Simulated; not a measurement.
# The crystal structure of PbO

PbO in the hexagonal space group P6₃/mmc; a = 3.544 Å and c = 6.426 Å. This is the relaxed structure, by PBEsol.

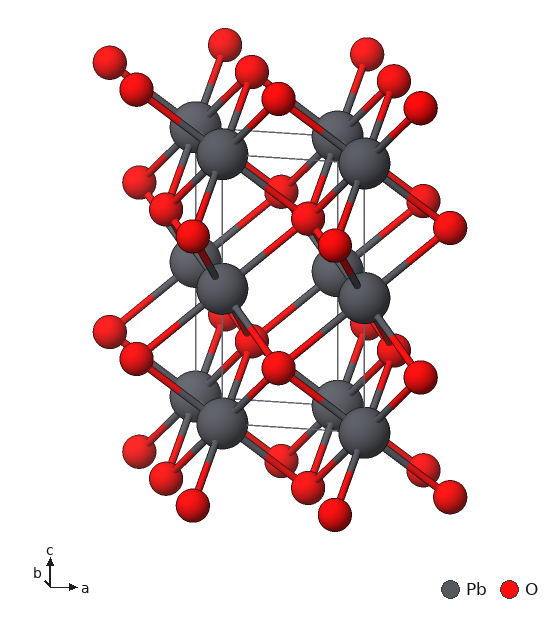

Thin lines mark the conventional cell. Atoms beyond the cell are drawn where they complete the neighbours of those inside.

Around each Pb lie six O, at the corners of an octahedron, 2.60 Å away. The PbO₆ octahedra share faces, edges and corners with one another. Each O is bound to six Pb. The bonds link all atoms into one three-dimensional net.

With 2 formula units in a cell of 69.9 Å³ the density is 10.61 g/cm³. The structure was constructed for the calculation and doesn't come from an experiment.

Measured cost: 8.2 s on 4 threads of Arm Neoverse V1, shared host (cell relaxation, PBEsol, PbO, 4 atoms, k-mesh 12×12×6, cutoff 420 eV).
